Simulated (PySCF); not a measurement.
## GaNH6: geometry relaxation

The run: geometry relaxation of GaNH6, SMILES [NH3+][GaH3-]. Method and program: PBE0-D3(BJ)/def2-SVP geometry optimisation, gas phase (PySCF 2.14.0).

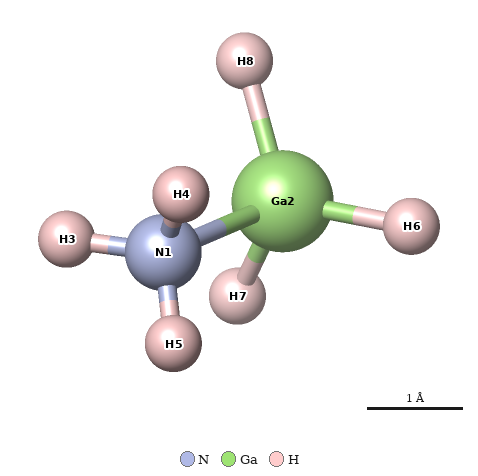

**Figure 1.** The input geometry (ball-and-stick view, seen at a tilt; atoms are numbered from 1 in the order of the input). Sticks mark near contacts. Bond lengths as drawn: Ga–H 1.53 to 1.54 Å, Ga–N 2.09 Å and H–N 1.01 to 1.05 Å.

**Input file**
```
{"job": {"xc": "PBE0", "basis": "def2-SVP", "d3": "d3bj", "grid": 1, "shake": 0.01, "kind": "geom"}, "charge": 0, "multiplicity": 1}
N     -0.990910    -0.090360     0.041760
Ga     1.093590     0.067700    -0.050140
H     -1.442960     0.024930    -0.900320
H     -1.367550     0.673670     0.623570
H     -1.306850    -0.969560     0.412990
H      1.417450    -0.086140     1.438140
H      1.401900    -1.119300    -0.965670
H      1.250450     1.479930    -0.652800
```

The first line tells a small driver script what to run in PySCF; the rest is the geometry in Å.

Launch command:
```bash
OMP_NUM_THREADS=1 python <driver script> task.json out
```

**Log**
```
step   0  E = -1982.59764606  max force = 0.024648
step   1  E = -1982.59937578  max force = 0.009758
step   2  E = -1982.60100216  max force = 0.004208
step   3  E = -1982.60122934  max force = 0.002144
step   4  E = -1982.60132660  max force = 0.001316
step   5  E = -1982.60137139  max force = 0.001106
step   6  E = -1982.60138133  max force = 0.000804
step   7  E = -1982.60138527  max force = 0.000253
optimisation converged
```

**Trajectory as extended XYZ (Å, eV, eV/Å), 8 frames, from step=0 to step=7**
```
8
Properties=species:S:1:pos:R:3:forces:R:3 step=0 energy=-53949.22987
N    -0.9909   -0.0904    0.0418   -0.9083   1.2675  -1.2310
Ga    1.0936    0.0677   -0.0501    0.1599   0.1119  -0.0939
H    -1.4430    0.0249   -0.9003    0.6000  -0.1892   1.0606
H    -1.3676    0.6737    0.6236    0.1358  -0.4670  -0.1501
H    -1.3069   -0.9696    0.4130   -0.2046  -0.5559   0.3432
H     1.4175   -0.0861    1.4381    0.1244  -0.0909   0.8166
H     1.4019   -1.1193   -0.9657    0.1320  -0.6500  -0.4975
H     1.2505    1.4799   -0.6528   -0.0391   0.5736  -0.2480
8
Properties=species:S:1:pos:R:3:forces:R:3 step=1 energy=-53949.27694
N    -1.0420   -0.0692    0.0150    0.4913  -0.2072   0.2487
Ga    1.1662    0.0784    0.0054   -0.0879   0.0067   0.0842
H    -1.2982    0.0109   -0.9607   -0.2417  -0.0142  -0.2865
H    -1.5200    0.6625    0.5329    0.0088   0.1653   0.0534
H    -1.3782   -0.9662    0.3696    0.0669   0.0568  -0.1035
H     1.4692   -0.0775    1.5899   -0.1022   0.0435  -0.5018
H     1.4438   -1.1973   -0.9608   -0.1044   0.4065   0.3097
H     1.2610    1.5589   -0.6511   -0.0307  -0.4574   0.1958
8
Properties=species:S:1:pos:R:3:forces:R:3 step=2 energy=-53949.32119
N    -1.0235   -0.0704    0.0109    0.2164   0.0201  -0.1176
Ga    1.1567    0.0793    0.0079   -0.1692  -0.0113   0.0442
H    -1.3078    0.0073   -0.9663   -0.0888  -0.0182   0.0789
H    -1.4905    0.6685    0.5352    0.0376   0.0095  -0.0011
H    -1.3532   -0.9671    0.3656    0.0053  -0.0101  -0.0071
H     1.4466   -0.0750    1.5603   -0.0163   0.0054  -0.0778
H     1.4244   -1.1705   -0.9376    0.0012   0.0660   0.0533
H     1.2491    1.5284   -0.6358    0.0138  -0.0614   0.0271
8
Properties=species:S:1:pos:R:3:forces:R:3 step=3 energy=-53949.32738
N    -1.0135   -0.0713    0.0048    0.1011   0.0181  -0.0787
Ga    1.1458    0.0797    0.0074   -0.1103  -0.0045   0.0099
H    -1.3237    0.0049   -0.9634   -0.0560  -0.0055   0.0102
H    -1.4695    0.6698    0.5356    0.0188  -0.0015   0.0228
H    -1.3395   -0.9671    0.3650    0.0009  -0.0081   0.0233
H     1.4273   -0.0746    1.5519    0.0021  -0.0055   0.0565
H     1.4249   -1.1619   -0.9295    0.0272  -0.0399  -0.0264
H     1.2499    1.5210   -0.6316    0.0161   0.0470  -0.0176
8
Properties=species:S:1:pos:R:3:forces:R:3 step=4 energy=-53949.33002
N    -1.0075   -0.0719   -0.0014   -0.0052   0.0144  -0.0677
Ga    1.1372    0.0797    0.0051   -0.0206   0.0002  -0.0109
H    -1.3425    0.0031   -0.9619   -0.0193  -0.0017   0.0150
H    -1.4521    0.6700    0.5384    0.0116  -0.0067   0.0207
H    -1.3288   -0.9663    0.3673    0.0039  -0.0040   0.0249
H     1.4077   -0.0749    1.5521   -0.0015  -0.0046   0.0587
H     1.4338   -1.1609   -0.9280    0.0221  -0.0403  -0.0264
H     1.2539    1.5216   -0.6314    0.0088   0.0428  -0.0143
8
Properties=species:S:1:pos:R:3:forces:R:3 step=5 energy=-53949.33124
N    -1.0051   -0.0723   -0.0074   -0.0569   0.0016  -0.0219
Ga    1.1326    0.0795    0.0011    0.0451   0.0005  -0.0149
H    -1.3625    0.0017   -0.9598   -0.0016   0.0008   0.0029
H    -1.4382    0.6694    0.5423    0.0082  -0.0038   0.0089
H    -1.3208   -0.9650    0.3710    0.0088   0.0011   0.0104
H     1.3876   -0.0753    1.5545   -0.0076  -0.0003   0.0165
H     1.4479   -1.1625   -0.9287    0.0046  -0.0080  -0.0022
H     1.2602    1.5247   -0.6327   -0.0006   0.0080   0.0003
8
Properties=species:S:1:pos:R:3:forces:R:3 step=6 energy=-53949.33151
N    -1.0061   -0.0724   -0.0096   -0.0414  -0.0025  -0.0053
Ga    1.1337    0.0795   -0.0012    0.0386   0.0002  -0.0077
H    -1.3711    0.0014   -0.9590    0.0000   0.0002   0.0012
H    -1.4343    0.6691    0.5443    0.0061   0.0001   0.0025
H    -1.3185   -0.9646    0.3730    0.0078   0.0012   0.0012
H     1.3792   -0.0752    1.5554   -0.0064   0.0013  -0.0027
H     1.4553   -1.1634   -0.9292   -0.0023   0.0046   0.0063
H     1.2635    1.5261   -0.6334   -0.0025  -0.0050   0.0045
8
Properties=species:S:1:pos:R:3:forces:R:3 step=7 energy=-53949.33162
N    -1.0076   -0.0725   -0.0111   -0.0126  -0.0023   0.0028
Ga    1.1360    0.0796   -0.0029    0.0130   0.0002  -0.0002
H    -1.3776    0.0011   -0.9585   -0.0005  -0.0001   0.0002
H    -1.4319    0.6688    0.5458    0.0027   0.0012  -0.0013
H    -1.3167   -0.9647    0.3742    0.0038   0.0003  -0.0031
H     1.3731   -0.0747    1.5554   -0.0018   0.0014  -0.0073
H     1.4604   -1.1639   -0.9289   -0.0032   0.0054   0.0056
H     1.2660    1.5267   -0.6338   -0.0014  -0.0060   0.0032
```

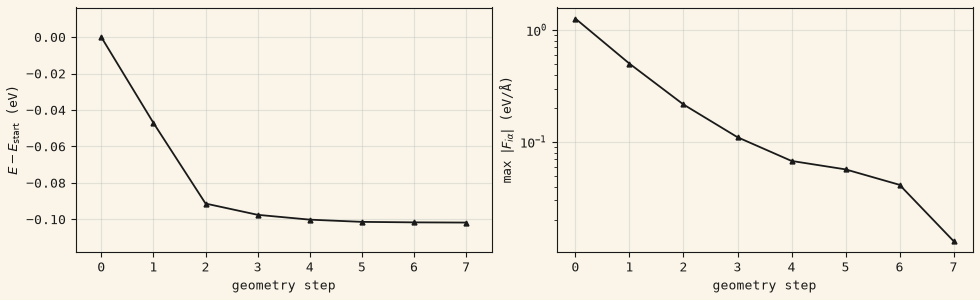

**Figure 2.** Progress of the relaxation, step by step (steps are counted from 0).

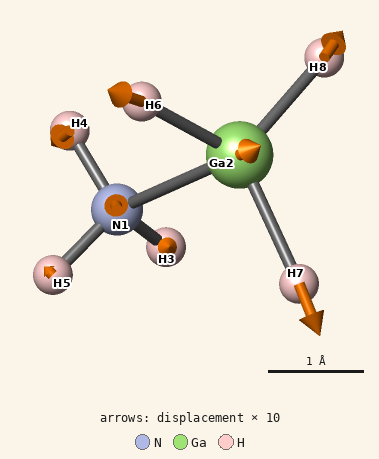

**Figure 3.** The starting structure with the displacements as orange arrows, magnified 10 times (ball-and-stick view, seen at a tilt). The two geometries are laid on each other by the best rigid fit. After 7 geometry steps the energy has fallen by 0.102 eV. The largest force component goes from 1.3 to 0.013 eV/Å. The largest moves after the best rigid fit, 0.060 Å, are those of H6 and H7. Largest moves by element: H 0.060 Å, Ga 0.036 Å, N 0.031 Å. Among the contacts that change: N1–Ga2 2.093 → 2.149 Å, Ga2–H6 1.531 → 1.584 Å, Ga2–H8 1.543 → 1.584 Å, N1–H3 1.051 → 1.020 Å. Among the angles that change: N1–Ga2–H8 100.8° → 98.3°, H3–N1–H4 105.5° → 107.7°, Ga2–N1–H5 113.3° → 111.3°. (Atoms are counted from 1 in the order of the input.)

**Summary**

```csv
quantity,value
outcome,converged
total energy,−1982.601385 hartree
dipole moment,5.35 D
point group,C3v
hardware,"1 CPU thread, shared host"
wall time,12 s
peak memory,0.32 GiB
```

Hardware used: one thread of Arm Neoverse V2. The machine was shared with other jobs.
